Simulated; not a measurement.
# AlBH4: single point in a Gaussian basis

Wanted for AlBH4: a single point in a Gaussian basis.

All numbers are computed with the Python package of the program. Level of theory: PBE0/6-31G*.

## 1. Starting point

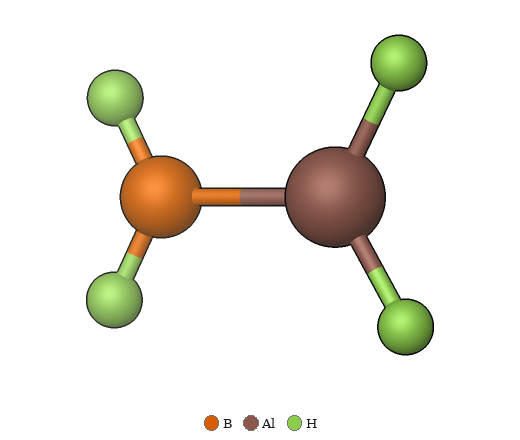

The starting structure, viewed from a chosen angle; boron orange, aluminium brown, hydrogen green.

No structure file is read: the coordinates are typed or built in the script.

## 2. Script

energy.py

```python
'''Electronic structure of the AlBH4 molecule.'''

import dft as az

geometry_ang = [
    ('B', [0.0062, -1.1516, 0.0457]),
    ('Al', [0.0189, 0.9532, -0.037]),
    ('H', [-0.9144, -1.6482, 0.649]),
    ('H', [0.834, -1.7321, -0.5585]),
    ('H', [1.1597, 1.6829, -0.9043]),
    ('H', [-1.0624, 1.8317, 0.7589]),
]
geometry = az.Crystal.molecule()
for symbol, xyz in geometry_ang:
    geometry = geometry.atom(symbol, xyz)

job = (
    geometry.calculation()
    .basis(gaussian='6-31G*')  # the orbital basis, by name
    .functional('pbe0')
)
trace = []
res = job.session().plan().execute(on_event=trace.append)
data = res.report
for event in trace:
    if event['event'] == 'mean_field_evaluation' and event['data']['evaluation'] <= 25:
        print('pass {evaluation:3d}  E = {energy_ev:.6f} eV  gradient {gradient_ev:.1e}'.format(**event['data']))

print('reference energy %16.6f eV' % data['reference_energy_ev'])
print('total energy     %16.6f eV' % data['free_energy_ev'])
print('occupied orbitals outside the frozen core (up, down):', data['n_occupied'], ' frozen:', data['n_frozen'], ' virtual:', data['n_virtual'])
```

## 3. The run

Launch:

```sh
$ python energy.py
```

What it wrote:

```text
pass   1  E = -7330.724486 eV  gradient 1.2e+01
pass   2  E = -7331.147083 eV  gradient 6.6e+00
pass   3  E = -7331.294747 eV  gradient 1.1e+00
pass   4  E = -7331.299130 eV  gradient 1.2e-01
pass   5  E = -7331.297107 eV  gradient 1.3e-01
pass   6  E = -7331.297174 eV  gradient 2.1e-02
pass   7  E = -7331.297176 eV  gradient 3.3e-03
pass   8  E = -7331.297176 eV  gradient 2.5e-04
pass   9  E = -7331.297176 eV  gradient 2.7e-04
pass  10  E = -7331.297176 eV  gradient 2.8e-05
pass  11  E = -7331.297176 eV  gradient 2.8e-05
reference energy     -7331.297207 eV
total energy         -7331.297207 eV
occupied orbitals outside the frozen core (up, down): [11, 11]  frozen: 0  virtual: [31, 31]
```

Run time: 1.1 s. Hardware: 1 thread of Arm Neoverse V1, shared host; peak memory 0.14 GiB.

## 4. What the engine kept of the run

From the engine's report, whether the script printed it or not:

```csv
item,value
SCF cycles in all,11
orbitals,42
total energy (eV),-7331.29721
```

## 5. Again, from the shell

Run from a file, the same calculation prints its log.

input.yaml

```yaml
crystal:
  periodic: [false, false, false]
  atoms:
    - { symbol: B, position_ang: [0.0062, -1.1516, 0.0457] }
    - { symbol: Al, position_ang: [0.0189, 0.9532, -0.037] }
    - { symbol: H, position_ang: [-0.9144, -1.6482, 0.649] }
    - { symbol: H, position_ang: [0.834, -1.7321, -0.5585] }
    - { symbol: H, position_ang: [1.1597, 1.6829, -0.9043] }
    - { symbol: H, position_ang: [-1.0624, 1.8317, 0.7589] }
basis:
  gaussian: { orbitals: "6-31G*" }
hamiltonian:
  xc: pbe0
```

Launch:

```sh
$ dft run input.yaml --threads 1 --pin off --max-ram 4096MiB --backend cpu --events-out ev --progress --plain --runs-dir out
```

What it wrote:

```text
Warning: RAYON_NUM_THREADS=1 ignored (pool sized by the plan → 1); use --threads N
Engine: dft, aarch64-unknown-linux-gnu
Functional definition: PBE0
  parameter a = 0.25
  parameter kappa = 0.804
  parameter beta = 0.06672455060314922
  exchange = (1 - a)*pbe_x(kappa = kappa, mu = beta*pi^2/3) + a*exact_x
  correlation = pbe_c(beta = beta)
432 factors; integrals over basis functions are off by at most 1.3e-3 eV
mean field evaluation 1: about -7330.7245 eV, gradient 1.2e1 eV
mean field evaluation 2: about -7331.1471 eV, gradient 6.6e0 eV
mean field evaluation 4: about -7331.2991 eV, gradient 1.2e-1 eV
mean field evaluation 8: about -7331.2972 eV, gradient 2.5e-4 eV
mean field -7331.29717570 eV, -269.4202018751 hartree, gradient 2.8e-5 eV, S^2 0.000000; 0 other end points of the search recorded, 0 dependent functions left out
reference -7331.29720742 eV, -269.4202030409 hartree; 11, 11 occupied and 31, 31 virtual orbitals, 432 factors
Total energy: -7331.29720742 eV, -269.4202030409 hartree
```

It took 0.7 s on 1 thread of Arm Neoverse V1, shared host; peak memory 0.077 GiB.

Script and command line differ by 0.000 meV in the energy.

## 6. What came out

```
    quantity          value
total energy  -7331.2972 eV
```

In words: The run converged in 11 cycles with 42 orbitals. Caveats:
- The geometry is a force-field or estimated start, not a minimum of this method, and the basis set is short of its limit.
- Early passes use coarser integrals and grids, so their energies can't be compared with the last.
